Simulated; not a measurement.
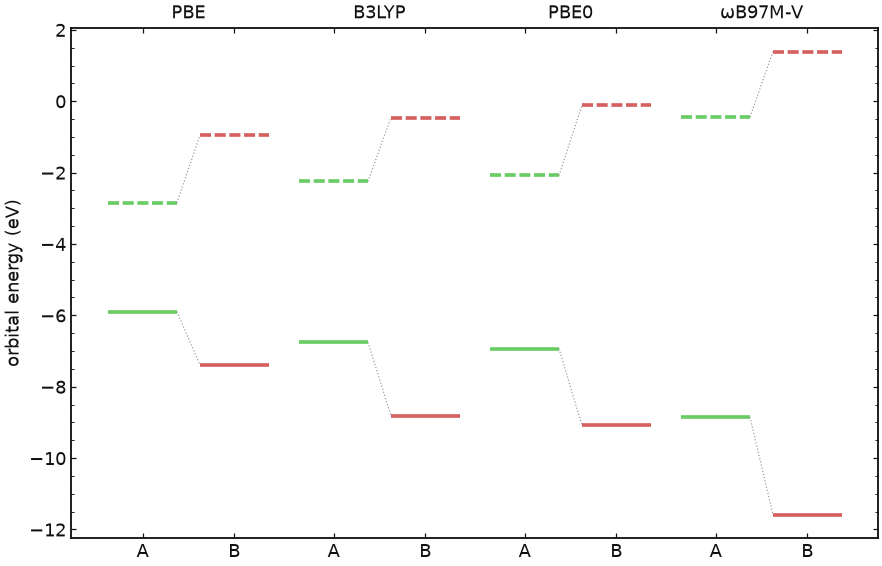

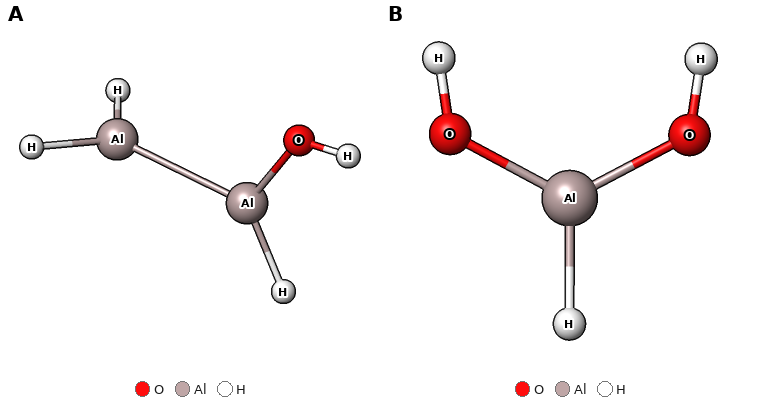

One change: A, Al₂H₄O (SMILES [OH][AlH][AlH2]), becomes B, AlH₃O₂ (SMILES [OH][AlH][OH]). AlH₂ on Al is replaced by OH. HOMO (solid) and LUMO (dashed) computed in def2-TZVPP at PBE0-D4/def2-TZVP geometries, both minima by their frequencies, gas phase. Empty levels above zero depend strongly on the basis.

Question: What does the change do to HOMO and LUMO?

Answer: PBE: the HOMO falls by 1.49 eV, the LUMO rises by 1.89 eV, and the separation goes from 3.05 to 6.43 eV. B3LYP: the HOMO falls by 2.05 eV, the LUMO rises by 1.78 eV, and the separation goes from 4.50 to 8.34 eV. PBE0: the HOMO falls by 2.15 eV, the LUMO rises by 1.96 eV, and the separation goes from 4.85 to 8.96 eV. ωB97M-V: the HOMO falls by 2.73 eV, the LUMO rises by 1.83 eV, and the separation goes from 8.41 to 12.97 eV.

Question: Do the functionals agree on the effect?

Answer: They agree on the direction for both levels; the HOMO shift lies between −2.73 and −1.49 eV and the LUMO shift between 1.78 and 1.96 eV, while the separations themselves differ by up to 6.5 eV between functionals.
